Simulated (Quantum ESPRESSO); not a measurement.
**Run report: PtS$_{2}$, single-point calculation (part 1 of 2)**

System: PtS$_{2}$ (C2/m, 3 atoms in the cell).
Method: Kohn-Sham DFT of a periodic cell, PBEsol, DFT+U, PseudoDojo 0.4 SR PBEsol stringent, spin-polarised (Quantum ESPRESSO 7.5).

The structure was built on a prototype by a generator; it need not be a known phase.

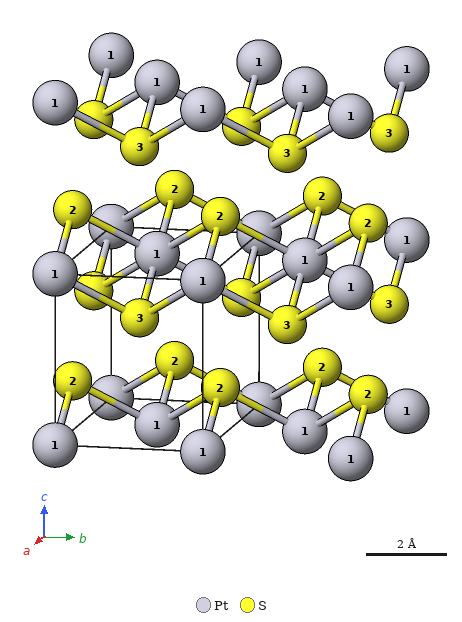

**Figure 1.** The input geometry (ball-and-stick view of the cell 2 times as large as that of the calculation, set on its symmetry axes, repeated 1 × 2 × 2, seen slightly off an axis; atoms are numbered from 1 in the order of the input).

Input file
```
&CONTROL
  calculation = 'scf'
  prefix = 'pwscf'
  outdir = './tmp'
  pseudo_dir = './pseudo'
  tprnfor = .true.
  disk_io = 'nowf'
/
&SYSTEM
  ibrav = 0
  nat = 3
  ntyp = 2
  ecutwfc = 90
  nbnd = 25
  occupations = 'smearing'
  smearing = 'gaussian'
  degauss = 0.00367493
  nspin = 2
  starting_magnetization(1) = 0.2222
  starting_magnetization(2) = 0
  tot_magnetization = 4
  nosym = .true.
/
&ELECTRONS
  conv_thr = 1.2d-07
  electron_maxstep = 120
  mixing_beta = 0.3
  mixing_ndim = 12
  startingpot = 'file'
/
ATOMIC_SPECIES
Pt   195.0840 Pt.upf
S     32.0600 S.upf
CELL_PARAMETERS angstrom
   3.1165126000   -1.9104842100    0.0000000000
   3.1165126000    1.9104842100    0.0000000000
  -0.0030682400    0.0000000000    4.3949362900
ATOMIC_POSITIONS crystal
Pt     0.0000000000    0.0000000000    0.0000000000
S      0.6879000000    0.6879000000    0.2889000000
S      0.3121000000    0.3121000000    0.7111000000
K_POINTS automatic
3 3 3 0 0 0
HUBBARD {atomic}
U Pt-5d 4.0
```

File start.in
```
&CONTROL
  calculation = 'scf'
  prefix = 'pwscf'
  outdir = './tmp'
  pseudo_dir = './pseudo'
  disk_io = 'nowf'
/
&SYSTEM
  ibrav = 0
  nat = 3
  ntyp = 2
  ecutwfc = 90
  nbnd = 25
  occupations = 'smearing'
  smearing = 'gaussian'
  degauss = 0.00367493
  nspin = 2
  starting_magnetization(1) = 0.2222
  starting_magnetization(2) = 0
  tot_magnetization = 4
  nosym = .true.
/
&ELECTRONS
  conv_thr = 1.2d-07
  electron_maxstep = 1
  mixing_beta = 0.3
  mixing_ndim = 12
  scf_must_converge = .false.
/
ATOMIC_SPECIES
Pt   195.0840 Pt.upf
S     32.0600 S.upf
CELL_PARAMETERS angstrom
   3.1165126000   -1.9104842100    0.0000000000
   3.1165126000    1.9104842100    0.0000000000
  -0.0030682400    0.0000000000    4.3949362900
ATOMIC_POSITIONS crystal
Pt     0.0000000000    0.0000000000    0.0000000000
S      0.6879000000    0.6879000000    0.2889000000
S      0.3121000000    0.3121000000    0.7111000000
K_POINTS automatic
3 3 3 0 0 0
HUBBARD {atomic}
U Pt-5d 4.0
```

Run on 1 thread of Arm Neoverse V1, 24 GiB of memory available, shared host.

Run as:
```bash
OMP_NUM_THREADS=1 pw.x -in start.in > start.out
cp occup.txt tmp/pwscf.save/occup.txt
OMP_NUM_THREADS=1 pw.x -in pw.in > pw.out
```

Log
```
This program is part of the open-source Quantum ESPRESSO suite
     for quantum simulation of materials; please cite
         "P. Giannozzi et al., J. Phys.:Condens. Matter 21 395502 (2009);
         "P. Giannozzi et al., J. Phys.:Condens. Matter 29 465901 (2017);
         "P. Giannozzi et al., J. Chem. Phys. 152 154105 (2020);
          URL
     in publications or presentations arising from this work. More details at

     G-vector sticks info
     --------------------
     sticks:   dense  smooth     PW     G-vecs:    dense   smooth      PW
     Sum        1219    1219    345                40761    40761    6167

     Using Slab Decomposition

     bravais-lattice index     =            0
     lattice parameter (alat)  =       6.9079  a.u.
     unit-cell volume          =     353.1763 (a.u.)^3
     number of atoms/cell      =            3
     number of atomic types    =            2
     number of electrons       =        30.00 (up:  17.00, down:  13.00)
     number of Kohn-Sham states=           25
     kinetic-energy cutoff     =      90.0000  Ry
     charge density cutoff     =     360.0000  Ry
     scf convergence threshold =      1.2E-07
     mixing beta               =       0.3000
     number of iterations used =           12  plain     mixing
     Exchange-correlation= PBESOL
                           (   1   4  10   8   0   0   0)
     Hubbard projectors: atomic
     Hubbard parameters of DFT+U (Dudarev formulation) in eV:
     U(Pt-5d) =  4.0000

     Internal variables: lda_plus_u =T, lda_plus_u_kind = 0

     Internal variables: orbital_resolved =F, hub_pot_fix =F, apply_U = F

     celldm(1)=   6.907873  celldm(2)=   0.000000  celldm(3)=   0.000000
     celldm(4)=   0.000000  celldm(5)=   0.000000  celldm(6)=   0.000000

     crystal axes: (cart. coord. in units of alat)
               a(1) = (   0.852557  -0.522634   0.000000 )
               a(2) = (   0.852557   0.522634   0.000000 )
               a(3) = (  -0.000839   0.000000   1.202284 )

     reciprocal axes: (cart. coord. in units 2 pi/alat)
               b(1) = (  0.586471 -0.956692  0.000409 )
               b(2) = (  0.586471  0.956692  0.000409 )
               b(3) = ( -0.000000  0.000000  0.831750 )

     PseudoPot. # 1 for Pt read from file:
     Pt.upf
     Pseudo is Norm-conserving + core correction, Zval = 18.0
     Generated using ONCVPSP code by D. R. Hamann
     Using radial grid of 1358 points,  8 beta functions with:
                l(1) =   0
                l(2) =   0
                l(3) =   1
                l(4) =   1
                l(5) =   2
                l(6) =   2
                l(7) =   3
                l(8) =   3

     PseudoPot. # 2 for S  read from file:
     S.upf
     Pseudo is Norm-conserving + core correction, Zval =  6.0
     Generated using ONCVPSP code by D. R. Hamann
     Using radial grid of 1146 points,  6 beta functions with:
                l(1) =   0
                l(2) =   0
                l(3) =   1
                l(4) =   1
                l(5) =   2
                l(6) =   2

     atomic species   valence    mass     pseudopotential
     Pt               18.00   195.08400     Pt( 1.00)
     S                 6.00    32.06000     S ( 1.00)

     Starting magnetic structure
     atomic species   magnetization
     Pt              0.222
     S               0.000

     No symmetry found

   Cartesian axes

     site n.     atom                  positions (alat units)
         1        Pt     tau(   1) = (   0.0000000   0.0000000   0.0000000  )
         2        S      tau(   2) = (   1.1727053   0.0000000   0.3473399  )
         3        S      tau(   3) = (   0.5315692  -0.0000000   0.8549442  )

     number of k points=    14  Gaussian smearing, width (Ry)=  0.0037
                       cart. coord. in units 2pi/alat
        k(    1) = (   0.0000000   0.0000000   0.0000000), wk =   0.0370370
        k(    2) = (   0.0000000   0.0000000   0.2772501), wk =   0.0740741
        k(    3) = (   0.1954904   0.3188973   0.0001365), wk =   0.0740741
        k(    4) = (   0.1954904   0.3188973   0.2773865), wk =   0.0740741
        k(    5) = (   0.1954904   0.3188973  -0.2771136), wk =   0.0740741
        k(    6) = (   0.1954904  -0.3188973   0.0001365), wk =   0.0740741
        k(    7) = (   0.1954904  -0.3188973   0.2773865), wk =   0.0740741
        k(    8) = (   0.1954904  -0.3188973  -0.2771136), wk =   0.0740741
        k(    9) = (   0.3909807  -0.0000000   0.0002730), wk =   0.0740741
        k(   10) = (   0.3909807  -0.0000000   0.2775230), wk =   0.0740741
        k(   11) = (   0.3909807  -0.0000000  -0.2769771), wk =   0.0740741
        k(   12) = (  -0.0000000  -0.6377945  -0.0000000), wk =   0.0740741
        k(   13) = (  -0.0000000  -0.6377945   0.2772501), wk =   0.0740741
        k(   14) = (  -0.0000000  -0.6377945  -0.2772501), wk =   0.0740741

     Dense  grid:    40761 G-vectors     FFT dimensions: (  45,  45,  54)

     Generating pointlists ...
     new r_m :   0.2622 (alat units)  1.8114 (a.u.) for type    1
     new r_m :   0.2622 (alat units)  1.8114 (a.u.) for type    2

     The initial density is read from file :
     ./tmp/pwscf.save/charge-density

     STARTING HUBBARD OCCUPATIONS:

     =================== HUBBARD OCCUPATIONS ===================
     ------------------------ ATOM    1 ------------------------
     Tr[ns(  1)] (up, down, total) =   5.00000  1.00000  6.00000
     Atomic magnetic moment for atom   1 =   4.00000
     SPIN  1
     eigenvalues:
       1.000  1.000  1.000  1.000  1.000
     eigenvectors (columns):
       1.000  0.000  0.000  0.000  0.000
       0.000  1.000  0.000  0.000  0.000
       0.000  0.000  1.000  0.000  0.000
       0.000  0.000  0.000  1.000  0.000
       0.000  0.000  0.000  0.000  1.000
     occupation matrix ns (before diag.):
       1.000  0.000  0.000  0.000  0.000
       0.000  1.000  0.000  0.000  0.000
       0.000  0.000  1.000  0.000  0.000
       0.000  0.000  0.000  1.000  0.000
       0.000  0.000  0.000  0.000  1.000
     SPIN  2
     eigenvalues:
      -0.000 -0.000  0.000  0.000  1.000
     eigenvectors (columns):
       0.189  0.600 -0.589  0.353 -0.365
       0.224  0.131  0.579  0.761  0.133
       0.337  0.425  0.520 -0.491 -0.441
      -0.346  0.662  0.063 -0.172  0.640
       0.825 -0.069 -0.208 -0.159  0.495
     occupation matrix ns (before diag.):
       0.133 -0.049  0.161 -0.234 -0.181
      -0.049  0.018 -0.059  0.085  0.066
       0.161 -0.059  0.194 -0.282 -0.218
      -0.234  0.085 -0.282  0.409  0.317
      -0.181  0.066 -0.218  0.317  0.245

     Number of occupied Hubbard levels =    6.0000

     Atomic wfc used for Hubbard projectors are NOT orthogonalized

     Starting wfcs are   18 randomized atomic wfcs +    7 random wfcs

     Self-consistent Calculation

     iteration #  1     ecut=    90.00 Ry     beta= 0.30
     Davidson diagonalization with overlap
     c_bands:  1 eigenvalues not converged
     c_bands:  1 eigenvalues not converged
     c_bands:  1 eigenvalues not converged
     c_bands:  1 eigenvalues not converged
     c_bands:  1 eigenvalues not converged
     c_bands:  1 eigenvalues not converged
     c_bands:  1 eigenvalues not converged
     c_bands:  1 eigenvalues not converged
     c_bands:  1 eigenvalues not converged
     c_bands:  1 eigenvalues not converged
     c_bands:  1 eigenvalues not converged
     ethr =  1.00E-05,  avg # of iterations = 18.7

     =================== HUBBARD OCCUPATIONS ===================
     ------------------------ ATOM    1 ------------------------
     Tr[ns(  1)] (up, down, total) =   4.95215  4.92942  9.88157
     Atomic magnetic moment for atom   1 =   0.02272
     SPIN  1
     eigenvalues:
       0.988  0.989  0.989  0.993  0.993
     eigenvectors (columns):
       0.922  0.005  0.385  0.000  0.048
      -0.264  0.009  0.713 -0.002 -0.650
      -0.000 -0.893  0.011  0.450 -0.001
       0.285 -0.008 -0.586 -0.003 -0.758
      -0.000 -0.450  0.006 -0.893  0.003
     occupation matrix ns (before diag.):
       0.988  0.000  0.000 -0.000  0.000
       0.000  0.991  0.000  0.002 -0.000
       0.000  0.000  0.990 -0.000 -0.001
      -0.000  0.002 -0.000  0.991 -0.000
       0.000 -0.000 -0.001 -0.000  0.992
     SPIN  2
     eigenvalues:
       0.978  0.986  0.987  0.989  0.991
     eigenvectors (columns):
       0.082 -0.424  0.788 -0.221 -0.378
       0.850 -0.257 -0.363 -0.241 -0.144
       0.205  0.840  0.230 -0.409 -0.181
       0.451  0.114  0.440  0.426  0.639
      -0.156 -0.188  0.010 -0.738  0.629
     occupation matrix ns (before diag.):
       0.987 -0.000  0.001 -0.001 -0.001
      -0.000  0.980 -0.001 -0.004  0.001
       0.001 -0.001  0.986 -0.002  0.001
      -0.001 -0.004 -0.002  0.987  0.002
      -0.001  0.001  0.001  0.002  0.989

     Number of occupied Hubbard levels =    9.8816

     total energy              =    -303.56006623 Ry
     estimated scf accuracy    <       5.94068642 Ry

     total magnetization       =     4.00 Bohr mag/cell
     absolute magnetization    =     4.00 Bohr mag/cell

     iteration #  2     ecut=    90.00 Ry     beta= 0.30
     Davidson diagonalization with overlap
     ethr =  1.00E-02,  avg # of iterations =  2.0

     total energy              =    -304.56226717 Ry
     estimated scf accuracy    <       0.47091380 Ry

     total magnetization       =     4.00 Bohr mag/cell
     absolute magnetization    =     4.00 Bohr mag/cell

     iteration #  3     ecut=    90.00 Ry     beta= 0.30
     Davidson diagonalization with overlap
     ethr =  1.57E-03,  avg # of iterations =  1.0

     total energy              =    -304.72642340 Ry
     estimated scf accuracy    <       0.28854569 Ry

     total magnetization       =     4.00 Bohr mag/cell
     absolute magnetization    =     4.00 Bohr mag/cell

     iteration #  4     ecut=    90.00 Ry     beta= 0.30
     Davidson diagonalization with overlap
     ethr =  9.62E-04,  avg # of iterations =  1.1

     total energy              =    -304.78357970 Ry
     estimated scf accuracy    <       0.03988886 Ry

     total magnetization       =     4.00 Bohr mag/cell
     absolute magnetization    =     4.00 Bohr mag/cell

     iteration #  5     ecut=    90.00 Ry     beta= 0.30
     Davidson diagonalization with overlap
     ethr =  1.33E-04,  avg # of iterations =  2.7

     total energy              =    -304.79826079 Ry
     estimated scf accuracy    <       0.01280769 Ry

     total magnetization       =     4.00 Bohr mag/cell
     absolute magnetization    =     4.00 Bohr mag/cell

     iteration #  6     ecut=    90.00 Ry     beta= 0.30
     Davidson diagonalization with overlap
     ethr =  4.27E-05,  avg # of iterations =  3.1

     total energy              =    -304.79994322 Ry
     estimated scf accuracy    <       0.00446716 Ry

     total magnetization       =     4.00 Bohr mag/cell
     absolute magnetization    =     4.00 Bohr mag/cell

     iteration #  7     ecut=    90.00 Ry     beta= 0.30
     Davidson diagonalization with overlap
     ethr =  1.49E-05,  avg # of iterations =  3.2

     total energy              =    -304.80018816 Ry
     estimated scf accuracy    <       0.00248209 Ry

     total magnetization       =     4.00 Bohr mag/cell
     absolute magnetization    =     4.00 Bohr mag/cell

     iteration #  8     ecut=    90.00 Ry     beta= 0.30
     Davidson diagonalization with overlap
     ethr =  8.27E-06,  avg # of iterations =  2.1

     total energy              =    -304.80042128 Ry
     estimated scf accuracy    <       0.00039665 Ry

     total magnetization       =     4.00 Bohr mag/cell
     absolute magnetization    =     4.00 Bohr mag/cell

     iteration #  9     ecut=    90.00 Ry     beta= 0.30
     Davidson diagonalization with overlap
     ethr =  1.32E-06,  avg # of iterations =  4.5

     total energy              =    -304.80051840 Ry
     estimated scf accuracy    <       0.00002796 Ry

     total magnetization       =     4.00 Bohr mag/cell
     absolute magnetization    =     4.00 Bohr mag/cell

     iteration # 10     ecut=    90.00 Ry     beta= 0.30
     Davidson diagonalization with overlap
     ethr =  9.32E-08,  avg # of iterations =  2.2

     total energy              =    -304.80052999 Ry
     estimated scf accuracy    <       0.00001184 Ry

     total magnetization       =     4.00 Bohr mag/cell
     absolute magnetization    =     4.00 Bohr mag/cell

     iteration # 11     ecut=    90.00 Ry     beta= 0.30
     Davidson diagonalization with overlap
     ethr =  3.95E-08,  avg # of iterations =  1.5

     total energy              =    -304.80053628 Ry
     estimated scf accuracy    <       0.00000975 Ry

     total magnetization       =     4.00 Bohr mag/cell
     absolute magnetization    =     4.00 Bohr mag/cell

     iteration # 12     ecut=    90.00 Ry     beta= 0.30
     Davidson diagonalization with overlap
     ethr =  3.25E-08,  avg # of iterations =  1.5

     total energy              =    -304.80053758 Ry
     estimated scf accuracy    <       0.00000063 Ry

     total magnetization       =     4.00 Bohr mag/cell
     absolute magnetization    =     4.00 Bohr mag/cell

     iteration # 13     ecut=    90.00 Ry     beta= 0.30
     Davidson diagonalization with overlap
     ethr =  2.09E-09,  avg # of iterations =  2.0

     total energy              =    -304.80053805 Ry
     estimated scf accuracy    <       0.00000030 Ry

     total magnetization       =     4.00 Bohr mag/cell
     absolute magnetization    =     4.00 Bohr mag/cell
```

The PBEsol+U single point behind this (3 atoms in its input) needed 1.8 min of wall time on one thread of Arm Neoverse V1. The machine was shared, so the time is rough.
